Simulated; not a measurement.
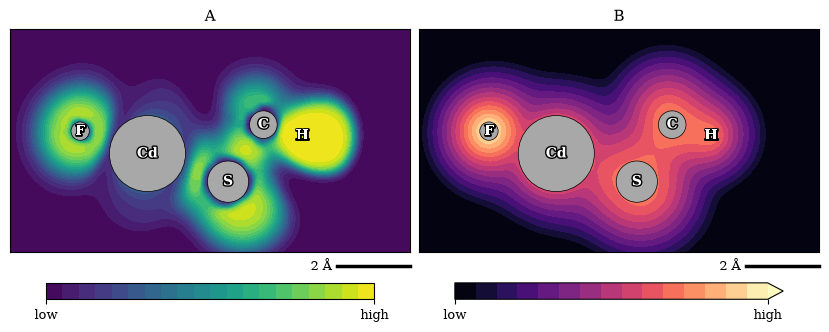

CH3CdFS (SMILES C[S][Cd][F]): 2 fields on the plane of atoms C1, S4 and Cd2, with unlabelled colour scales. Grey discs cover the atomic cores.

Geometry: PBE0-D4/def2-SVP; core potentials replace the inner electrons of Cd.

Level of theory: isolated molecule in a Gaussian basis; Kohn-Sham density functional theory, functional PBE0.

> The panels show electron density and electron localisation function in some order. Assign them.

Panel A: electron localisation function. Panel B: electron density. From the grid: C–S (1.83 Å): the density is about 1.2 e/Å³ at the midpoint; the ELF peaks at about 0.90 between the atoms, as expected for a shared electron pair. Cd–F (1.93 Å): the density is about 0.83 e/Å³ at the midpoint; the ELF peaks at about 0.85 in the valence shell of F, 0.5 Å from its nucleus, and drops to about 0.15 between the two atoms.

Cost: the run behind this (7 atoms in its input) took 3.3 s on 2 threads of Intel Xeon 6975P-C (Granite Rapids). The host was shared, and the program was a development build.
